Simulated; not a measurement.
# Hf2CS2 MXene monolayer in a perpendicular field

What dipole does a perpendicular field induce in the Hf2CS2 MXene monolayer? A positive field points along +c.

Program: an electronic-structure code. Level of theory: plane-wave DFT, PBE-D3(BJ), built-in PAW (set soft_1); PAW set soft_1. Results are calculated unless marked as measured.

### Step 1. Starting point

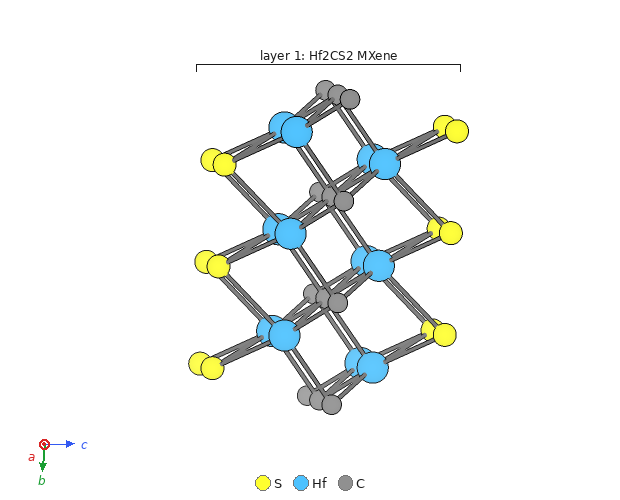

The cell as given, from the side, with the c axis across the page (sulfur yellow, hafnium blue, carbon grey). 2×3×1 cells are drawn. Some periodic images of atoms are drawn too.

The cell holds 5 atoms: 2 S, 2 Hf and 1 C. Its edges and angles: a = 3.289 Å, b = 3.289 Å, c = 43.420 Å, α = 90.0°, β = 90.0°, γ = 120.0°. Vacuum lies along c.

### Step 2. Relaxation

The starting cell is a guess, so the in-plane lattice and the atoms are relaxed first, with the slab cut off from its images along the normal.

The input, input.yaml:

```yaml
crystal:
  lattice:
    - [3.289, 0.0, 0.0]
    - [-1.6445, 2.848357553, 0.0]
    - [0.0, 0.0, 43.4202985289]
  atoms:
    - { symbol: S, position: [0.3333333333, 0.6666666667, 0.428371076] }
    - { symbol: Hf, position: [0.6666666667, 0.3333333333, 0.4701118643] }
    - { symbol: C, position: [0.0, 0.0, 0.5] }
    - { symbol: Hf, position: [0.3333333333, 0.6666666667, 0.5298881357] }
    - { symbol: S, position: [0.6666666667, 0.3333333333, 0.571628924] }
  periodic: [true, true, false]
kpoints:
  mp_grid: { grid: [12, 12, 1] }
hamiltonian:
  xc: pbe
  dispersion: d3bj
  pseudopotentials: { kind: paw, paw: { folder: soft_1 } }
scf:
  occupations: { method: fermi_dirac, width: 0.05 }
  convergence: { dr2_threshold: 1.0e-09 }
relax:
  f_tol: 0.004
  max_steps: 90
  cell: {}
output:
  write_potential: true
  write_density: true
  volumetric_format: npy
```

Started as:

```console
dft run input.yaml --threads 2 --pin off --max-ram 3072MiB --backend cpu --events-out ev --progress --plain --runs-dir out
```

Numbers of over 12 decimals in the logs are rounded to 6 here.

What it wrote:

```text
Warning: relax.cell: scf.convergence.dr2_threshold = 1e-9 eV is looser than the 1.90043192953e-10 eV advised for a relaxation that steers and ends on the stress (1e-10 eV for each atom of the cell: 5, times the square of relax.cell.stress_2d_tol = 0.05 N/m over 16.2 Å (the atoms' height at the walk's start and 5 Å past either face), 3.083e-2 GPa, over a crystal's default 0.05). What an SCF threshold leaves in a stress goes as its square root, and in the free energy as the threshold itself, and one threshold admits the most on a small cell: [figures from the program's tests cut] Set scf.convergence.dr2_threshold to 1.90043192953e-10 eV or tighter. [rest of the remark cut]
Engine: dft, x86_64-unknown-linux-gnu
Pseudopotentials: kind: paw
Pseudopotential: S, paw, valence charge 6, recommended cutoff 420 eV (normal), soft_1/S.paw
Pseudopotential: Hf, paw, valence charge 26, recommended cutoff 420 eV (normal), soft_1/Hf.paw
Pseudopotential: C, paw, valence charge 4, recommended cutoff 420 eV (normal), soft_1/C.paw
Functional definition: PBE
  parameter kappa = 0.804
  parameter beta = 0.066725
  exchange = pbe_x(kappa = kappa, mu = beta*pi^2/3)
  correlation = pbe_c(beta = beta)
Crystal: 5 atoms, lattice volume = 406.772 Å³
Basis set: ecut = 420 eV, 8101 PW (Γ), exchange–correlation on 48×48×600 points (8 copies of the dense FFT grid, shifted against one another)
Bands: 41, of which v1, the nominal top of the filled ones, is band 34 counted from 1 (33 counted from 0)
Symmetry: 12 space group operations
Space group: P-3m1 (ITA 164), of the structure as read, at distance tolerance 7.4e-5 Å
k-points: 19 of 144
Non-local potential: S, projectors of the file, l = 0: 2, l = 1: 2, l = 2: 1
Non-local potential: Hf, projectors of the file, l = 0: 3, l = 1: 2, l = 2: 2, l = 3: 3
Non-local potential: C, projectors of the file, l = 0: 2, l = 1: 2, l = 2: 1
PAW form: soft (Blöchl's): semilocal exchange-correlation on the pseudo side does not see the compensation charge
PAW one-centre angular grid: S, 110 points (default); XC on 64 Gauss nodes
PAW one-centre angular grid: Hf, 590 points (default); XC on 64 Gauss nodes
PAW one-centre angular grid: C, 110 points (default); XC on 64 Gauss nodes
Initial density: superposition of atomic densities (neutral atoms: chi_scale 0, normalization atom)
Initial wavefunctions: pseudopotential atomic-orbital guess
Functional: x = pbe(κ = 0.804, μ = 0.219515), c = pbe(β = 0.066725)
SCF iter   1: F=—  HF=-33509.313405 eV  |F-HF|=—  |Δ(HF+E_count)|=         —  Δρ=4.08e-2  dr2=1.23e1  ethr=3.10e-3  ⟨swp⟩=13.8  Hψ=5171  notcnv=0  defer=4
preconditioner: auto → LDOS  [metal: Δε(μ)=0.099 eV  Ē_g=15.662 eV  σ=0.050 eV  W_gap=0.46  n_scr=26 (ndim 8)  ℏωp=14.7 eV  f_vac=0.773  D(μ)=2.63/eV (n_scr^D=14)  β→1.0]
SCF iter   2: F=—  HF=-33508.280822 eV  |F-HF|=—  |Δ(HF+E_count)|=    1.03e0  Δρ=3.76e-2  dr2=8.45e0  ethr=3.10e-3  ⟨swp⟩=5.9  Hψ=2327  notcnv=0  defer=22
SCF iter   3: F=—  HF=-33506.387093 eV  |F-HF|=—  |Δ(HF+E_count)|=    1.89e0  Δρ=3.78e-3  dr2=7.61e-2  ethr=3.10e-3  ⟨swp⟩=4.8  Hψ=2315  notcnv=0  defer=26
SCF iter   4: F=—  HF=-33506.391083 eV  |F-HF|=—  |Δ(HF+E_count)|=   3.99e-3  Δρ=1.52e-3  dr2=1.50e-2  ethr=1.12e-4  ⟨swp⟩=3.4  Hψ=2202  notcnv=0  defer=27
SCF iter   5: F=—  HF=-33506.378974 eV  |F-HF|=—  |Δ(HF+E_count)|=   1.21e-2  Δρ=7.82e-4  dr2=1.29e-3  ethr=2.21e-5  ⟨swp⟩=3.5  Hψ=1914  notcnv=0  defer=27
SCF iter   6: F=—  HF=-33506.378664 eV  |F-HF|=—  |Δ(HF+E_count)|=   3.10e-4  Δρ=2.06e-4  dr2=7.10e-5  ethr=1.89e-6  ⟨swp⟩=3.3  Hψ=1867  notcnv=0  defer=27
SCF iter   7: F=—  HF=-33506.378735 eV  |F-HF|=—  |Δ(HF+E_count)|=   7.13e-5  Δρ=7.76e-5  dr2=2.64e-5  ethr=1.04e-7  ⟨swp⟩=4.0  Hψ=1972  notcnv=0  defer=27
SCF iter   8: F=—  HF=-33506.378751 eV  |F-HF|=—  |Δ(HF+E_count)|=   1.58e-5  Δρ=1.78e-5  dr2=5.90e-7  ethr=3.88e-8  ⟨swp⟩=2.9  Hψ=1588  notcnv=0  defer=27
SCF iter   9: F=—  HF=-33506.378583 eV  |F-HF|=—  |Δ(HF+E_count)|=   1.68e-4  Δρ=6.22e-6  dr2=1.41e-7  ethr=8.67e-10  ⟨swp⟩=13.3  Hψ=2831  notcnv=0  defer=27
SCF iter  10: F=—  HF=-33506.378583 eV  |F-HF|=—  |Δ(HF+E_count)|=   8.35e-8  Δρ=1.67e-6  dr2=7.88e-9  ethr=2.07e-10  ⟨swp⟩=4.9  Hψ=2235  notcnv=6  defer=27
SCF iter  11: F=—  HF=-33506.378583 eV  |F-HF|=—  |Δ(HF+E_count)|=   2.75e-8  Δρ=3.44e-7  dr2=1.31e-9  ethr=1.00e-12  ⟨swp⟩=35.4  Hψ=18550  notcnv=4
SCF iter  12: F=-33506.378583 eV  HF=-33506.378583 eV  |F-HF|=1.36e-9  |Δ(HF+E_count)|=   3.65e-9  Δρ=6.17e-8  dr2=1.05e-11  ethr=1.00e-12  ⟨swp⟩=13.2  Hψ=11576  notcnv=1
WARN: eigensolver did not converge (k=0): 9 band(s) unlocked after 104 sweeps at occupation × residual norm < 1.00e-8 eV (lowest unlocked band 9, counted from 0, weighed at 2.000 electrons; max residual 2.77e-6 eV among the unlocked bands, 2.77e-6 eV over every band, not weighted by occupation; other slots of this pass that fall short are told together in one closing line; warning suppressed for the rest of this close's residual-converged pass)
SCF 1 converged in 12 iterations: F = -33506.378583 eV  dr2 = 1.05e-11
  Residual-converged pass: ⟨swp⟩=6.4  Hψ=2784  notcnv=9  max |occ|·‖R‖ = 5.5e-6 eV (tolerance 1.0e-8 eV)  dr2=1.05e-11  dr2_onsite=6.57e-13  max |Δocc| = 9.0e-14
  greatest PAW one-centre occupation: 0.999 electrons in one spin orbital (limit 2), on the Hf atom at site 3 (counted from 0), in its partial waves of l = 0
relax step   1: F+E_penalty+E_count = -33506.37858304 eV  Δ(F+E_penalty+E_count) = +0.000e0 eV  max|allowed force component| = 1.945e0 eV/Å  Δτ_max = 0.0000 Å  P = +3.927 N/m  Ω = 406.772 Å³  fix = [c, alpha, beta]  reactions: c +0.000 N/m  (12 SCF iters, accepted)
Crystal: 5 atoms, lattice volume = 416.755 Å³
Basis set: ecut = 420 eV, 8257 PW (Γ), exchange–correlation on 48×48×600 points (8 copies of the dense FFT grid, shifted against one another)
Initial density: handed on by an earlier stage of this run
Initial wavefunctions: those handed on with the density
iter 1 solved again at ethr=3.11e-4 eV; its pass at ethr=3.10e-3 eV (dr2=2.11e-1 eV) is discarded
SCF iter   1: F=—  HF=-33506.894346 eV  |F-HF|=—  |Δ(HF+E_count)|=         —  Δρ=5.70e-3  dr2=2.32e-1  ethr=3.11e-4  ⟨swp⟩=3.5  Hψ=6215  notcnv=0
preconditioner: auto → LDOS  [insulator: Δε(μ)=0.149 eV  Ē_g=16.349 eV  σ=0.050 eV  W_gap=0.62  n_scr=26 (ndim 8)  ℏωp=14.6 eV  f_vac=0.788  D(μ)=0.63/eV (n_scr^D=6)  ε∞_Penn≈1.8  β→1.0]
SCF iter   2: F=—  HF=-33506.959660 eV  |F-HF|=—  |Δ(HF+E_count)|=   6.53e-2  Δρ=6.58e-3  dr2=5.27e-1  ethr=3.11e-4  ⟨swp⟩=5.3  Hψ=1924  notcnv=0
[...]
SCF iter   8: F=—  HF=-33506.648579 eV  |F-HF|=—  |Δ(HF+E_count)|=   5.71e-7  Δρ=1.35e-6  dr2=6.44e-9  ethr=7.44e-11  ⟨swp⟩=2.8  Hψ=1765  notcnv=0
SCF iter   9: F=-33506.648580 eV  HF=-33506.648580 eV  |F-HF|=2.35e-8  |Δ(HF+E_count)|=   6.28e-8  Δρ=3.60e-7  dr2=3.37e-10  ethr=1.47e-12  ⟨swp⟩=13.8  Hψ=7713  notcnv=0
SCF 3 converged in 9 iterations: F = -33506.648580 eV  dr2 = 3.37e-10
relax step   3: F+E_penalty+E_count = -33506.64857955 eV  Δ(F+E_penalty+E_count) = +1.876e-1 eV  max|allowed force component| = 1.963e0 eV/Å  Δτ_max = 0.1941 Å  P = -1.989 N/m  Ω = 455.340 Å³  energy of the carried Pulay correction = -4.806e-3 eV  fix = [c, alpha, beta]  (9 SCF iters, rejected (line search))
[...]
relax step   4: F+E_penalty+E_count = -33506.95196740 eV  Δ(F+E_penalty+E_count) = -1.158e-1 eV  max|allowed force component| = 1.158e-1 eV/Å  Δτ_max = 0.0427 Å  P = +0.107 N/m  Ω = 436.462 Å³  energy of the carried Pulay correction = -3.003e-3 eV  fix = [c, alpha, beta]  reactions: c +0.000 N/m  (11 SCF iters, accepted)
[...]
relax step   5: F+E_penalty+E_count = -33506.95246153 eV  Δ(F+E_penalty+E_count) = -4.941e-4 eV  max|allowed force component| = 2.272e-2 eV/Å  Δτ_max = 0.0054 Å  P = +0.005 N/m  Ω = 437.033 Å³  energy of the carried Pulay correction = -3.059e-3 eV  fix = [c, alpha, beta]  reactions: c +0.000 N/m  (8 SCF iters, accepted)
[...]
relax step   6: F+E_penalty+E_count = -33506.95248354 eV  Δ(F+E_penalty+E_count) = -2.200e-5 eV  max|allowed force component| = 1.655e-4 eV/Å  Δτ_max = 0.0009 Å  P = +0.002 N/m  Ω = 437.007 Å³  energy of the carried Pulay correction = -3.056e-3 eV  fix = [c, alpha, beta]  reactions: c +0.000 N/m  (6 SCF iters, accepted)
[...]
relax step   7: F+E_penalty+E_count = -33506.95692406 eV  Δ(F+E_penalty+E_count) = -4.441e-3 eV  max|allowed force component| = 1.416e-3 eV/Å  Δτ_max = 0.0000 Å  P = +0.058 N/m  Ω = 437.007 Å³  fix = [c, alpha, beta]  reactions: c +0.000 N/m  stress off target by 5.80e-2 N/m on what of the cell is left free  SCF on the basis re-selected at this cell (its energy is not comparable with the rows above)  (7 SCF iters)
[...]
relax step   8: F+E_penalty+E_count = -33506.95691638 eV  Δ(F+E_penalty+E_count) = +7.678e-6 eV  max|allowed force component| = 1.640e-4 eV/Å  Δτ_max = 0.0007 Å  P = +0.010 N/m  Ω = 437.207 Å³  energy of the carried Pulay correction = -1.833e-5 eV  fix = [c, alpha, beta]  reactions: c +0.000 N/m  (6 SCF iters, accepted)
iter 1 solved again at ethr=7.93e-7 eV; its pass at ethr=3.10e-3 eV (dr2=5.39e-4 eV) is discarded
SCF iter   1: F=—  HF=-33506.956634 eV  |F-HF|=—  |Δ(HF+E_count)|=         —  Δρ=1.90e-5  dr2=1.41e-7  ethr=7.93e-7  ⟨swp⟩=5.8  Hψ=8732  notcnv=0
eigensolver tolerance schedule: the retry pair's looser diagonalisation over-reported the residual by 3811.22 of it (diagonalisation noise at 38.49 of the residual, at the tolerance the schedule requests for it); recorded, not acted on — ethr = c·dr2/N_el stays at c = 1.0e-1
SCF iter   2: F=—  HF=-33506.956931 eV  |F-HF|=—  |Δ(HF+E_count)|=   2.97e-4  Δρ=8.17e-6  dr2=8.54e-7  ethr=2.08e-10  ⟨swp⟩=6.5  Hψ=3509  notcnv=0
SCF iter   3: F=—  HF=-33506.956931 eV  |F-HF|=—  |Δ(HF+E_count)|=   1.75e-7  Δρ=2.08e-6  dr2=2.15e-8  ethr=2.08e-10  ⟨swp⟩=3.8  Hψ=1491  notcnv=0
SCF iter   4: F=—  HF=-33506.956931 eV  |F-HF|=—  |Δ(HF+E_count)|=   3.92e-7  Δρ=1.23e-6  dr2=2.04e-8  ethr=3.16e-11  ⟨swp⟩=3.1  Hψ=1888  notcnv=0
SCF iter   5: F=—  HF=-33506.956930 eV  |F-HF|=—  |Δ(HF+E_count)|=   3.15e-7  Δρ=4.11e-7  dr2=1.12e-9  ethr=2.99e-11  ⟨swp⟩=3.2  Hψ=1532  notcnv=0
SCF iter   6: F=-33506.956931 eV  HF=-33506.956931 eV  |F-HF|=2.70e-8  |Δ(HF+E_count)|=   6.76e-7  Δρ=1.08e-7  dr2=7.86e-11  ethr=1.47e-12  ⟨swp⟩=18.9  Hψ=8556  notcnv=0
SCF 9 converged in 6 iterations: F = -33506.956931 eV  dr2 = 7.86e-11
relax step   9: F+E_penalty+E_count = -33506.95693099 eV  Δ(F+E_penalty+E_count) = -1.461e-5 eV  max|allowed force component| = 1.635e-4 eV/Å  Δτ_max = 0.0000 Å  P = +0.010 N/m  Ω = 437.207 Å³  fix = [c, alpha, beta]  reactions: c +0.000 N/m  stress off target by 9.85e-3 N/m on what of the cell is left free  SCF on the basis re-selected at this cell (its energy is not comparable with the rows above)  (6 SCF iters)
basis re-selected at this cell: Δ(F+E_penalty+E_count) = -1.461e-5 eV, ΔP = +0.000 N/m vs the last step (what re-selecting the basis moved, of the pressure what is left beyond the Pulay correction that the steps carried, after the strain that the cell walked since its last selection, with what the two solves' SCF thresholds leave and, on support functions, any second-order correction that the steps lacked; it is no m [...]
WARN: The input density's exchange-correlation potential varies sharply where the density is thin. Do not read a vacuum level from v_tot or v_xc, or from such a field of the output density. On a cell that repeats whose density bears no net charge and no dipole along the vacuum's axis use v_es (v_loc + v_h of the components); under efield.dipole_correction with no amplitude use v_es + v_field, which holds any external [...]
SCF converged after 6 iterations
Free energy (F): -33506.956931 eV
Harris-Foulkes:  -33506.956931 eV  (|F-HF|=2.70e-8)
Internal energy: -33506.952400 eV  (E = F + TS)
E sigma→0 (E₀):  -33506.954666 eV
Entropy (-TS):   -0.004531 eV (-0.906 meV/atom)
Fermi energy:    -6.227517 eV
--- Per-component energies (eV) ---
  E_band       = -1460.473869
  E_kinetic    = 1110.262398
  E_local      = -382183.345333  (includes V_loc(G=0)·N_el)
  E_nonlocal   = 214.443669
  E_hartree    = 190140.010829
  E_xc         = -758.368530
  E_vxc        = -733.708096  (∫ρ·V_xc dr)
  E_paw        = -16713.195902  (= ΣΔE_a)
  E_vpaw       = -148.146564  (= ΣTr[D̂ρ^β])
  E_aug_tail   = 0.000156  (compensation charges beyond the density's cutoff)
  E_ewald      = 174684.640793
  E_disp       = -1.400482  (pairwise vdW)
  E_smearing   = -0.004531  (= −TS)
  E_closure    = 0.000000  (closes the sum)
  Σ components = -33506.956931   (vs F -33506.956931, Δ=0.00e0)
--- Forces (eV/Å), atoms counted from 1 ---
  atom   1  S     -0.00000000     0.00000000    -0.00016347
  atom   2  Hf     0.00000000    -0.00000000    -0.00009051
  atom   3  C     -0.00000000    -0.00000000     0.00000000
  atom   4  Hf     0.00000000     0.00000000     0.00009051
  atom   5  S      0.00000000    -0.00000000     0.00016347
  max |Σ_I F_I| component: 6.94e-18 eV/Å
--- 2D stress c σ (N/m, compression-positive) ---
        0.009847      -0.000000      -0.000000
       -0.000000       0.009847       0.000000
       -0.000000       0.000000       0.000000
  P = ½ c Tr σ = 0.0098 N/m
--- Band table (eV; the first three rows and the last of 19) ---
  k-point 0: bands = [... 30 lower, -7.3748, -6.7580, -5.6512, -5.6512, -4.5135, -4.5135, -4.2560, -2.6839, ... 3 higher]
  k-point 1: bands = [... 30 lower, -7.3834, -6.5448, -6.3868, -6.0129, -4.6200, -4.1608, -3.9470, -2.7335, ... 3 higher]
  k-point 2: bands = [... 30 lower, -7.6563, -7.4437, -6.5847, -6.5093, -5.1215, -3.6517, -3.4381, -2.8073, ... 3 higher]
  k-point 18: bands = [... 30 lower, -8.5937, -8.3217, -8.2646, -8.2646, -3.2108, -3.2108, -3.1628, -1.4165, ... 3 higher]
  the weakly bound empty levels are not read free of the cell's end (no_gap_told)
--- Relaxed structure (7 steps of the walk, 6 accepted, 2 SCFs on fresh bases) ---
  F+E_penalty+E_count = -33506.95693099 eV   max|allowed force component| = 1.635e-4 eV/Å   (the final SCF, on the basis selected at the relaxed cell)
  cell:  # Å, volume = 437.2065 Å³
    - [3.409821, 0.0, 0]
    - [-1.704911, 2.952992, 0]
    - [0, 0, 43.4202985289]
  atoms:
    - { symbol: S, position: [0.333333, 0.666667, 0.433724] }
    - { symbol: Hf, position: [0.666667, 0.333333, 0.469656] }
    - { symbol: C, position: [0, 0, 0.5] }
    - { symbol: Hf, position: [0.333333, 0.666667, 0.530344] }
    - { symbol: S, position: [0.666667, 0.333333, 0.566276] }
```

Elapsed: 82 s, on 2 threads of Intel Xeon Platinum 8488C (Sapphire Rapids), shared host; peak memory 0.87 GiB; 2.7 min of CPU time.

Relaxation path:

```csv
step,energy less that of the first step (eV),largest force component (eV/Å),volume (Å³)
1,0.0000,1.9452,406.77
2,-0.4576,0.9524,416.75
3,-0.2700,1.9628,455.34
4,-0.5734,0.1158,436.46
5,-0.5739,0.0227,437.03
6,-0.5739,0.0002,437.01
7*,-0.5783,0.0014,437.01
8,-0.5783,0.0002,437.21
9*,-0.5783,0.0002,437.21
```

Relaxation steps marked * repeat the geometry before them on a plane-wave basis chosen anew for their cell, so energy and pressure can jump there. Relaxation step 3 was tried and not accepted.

Forces are held to the 12 operations that the run works with; a distortion that breaks them can't arise in this run.

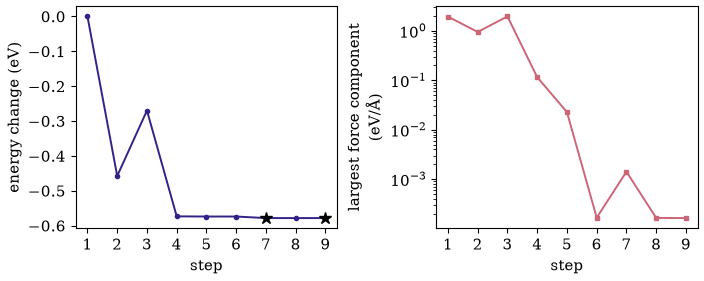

Energy and largest force along the relaxation. Stars mark steps on a basis chosen anew.

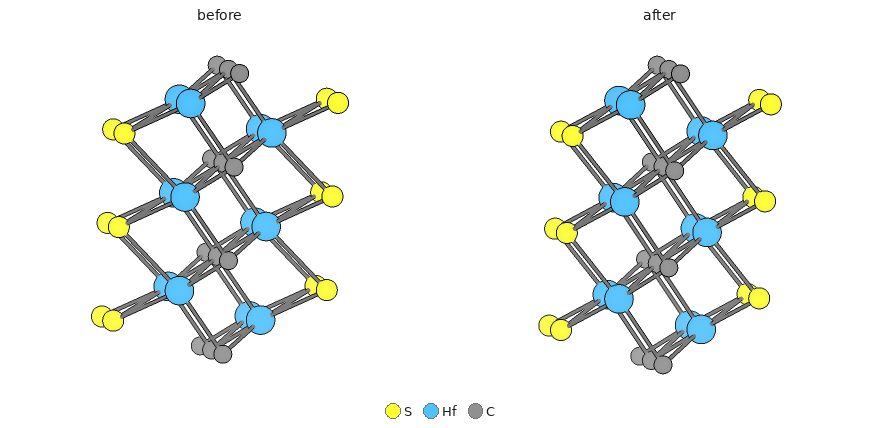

The structure before and after the relaxation, drawn at the same scale.

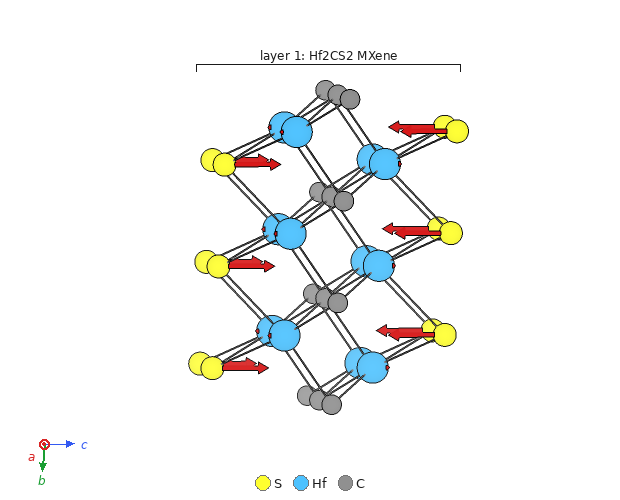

Displacements in the relaxation, exaggerated, measured against the changing cell; the longest in the cell stands for 0.23 Å. 2×3×1 cells are drawn. Some periodic images of atoms are drawn too.

```csv
cell as run,before,after,change
a (Å),3.289,3.410,+3.7 %
b (Å),3.289,3.410,+3.7 %
```

The atoms that moved most (Å, along periodic axes as changes of fractional coordinates times the final cell, across vacuum about the mean position):

```csv
atom,dx,dy,dz,length
S5,0.000,0.000,-0.232,0.232
S1,0.000,0.000,0.232,0.232
Hf4,0.000,0.000,0.020,0.020
Hf2,0.000,0.000,-0.020,0.020
```

Final coordinates:

```xyz
5
Lattice="3.4098 0.0000 0.0000 -1.7049 2.9530 0.0000 0.0000 0.0000 43.4203" Properties=species:S:1:pos:R:3
S     0.0000    1.9687   18.8324
Hf    1.7049    0.9843   20.3926
C     0.0000    0.0000   21.7101
Hf    0.0000    1.9687   23.0277
S     1.7049    0.9843   24.5879
```

This step gave:

| Quantity | Value |
| --- | --- |
| energy at zero smearing | -33506.9547 eV |

The lattice constant a goes from 3.289 to 3.410 Å.

[end of part 1 of 2]

[Logs are printed without paths, hosts, clocks, repeated set-up lines and the standing remarks that a program may print on its own settings, such as how far it seeks lower states.]

[Hosts, paths, dates, database ids (printed as entryN), source tags and the programs' standing remarks are cut or masked in the printed files.]

[Maps of the electrostatic potential energy from the program leave out the sawtooth potential of an applied field or a dipole correction, so their vacuum need not be flat; planar profiles and work functions include it.]
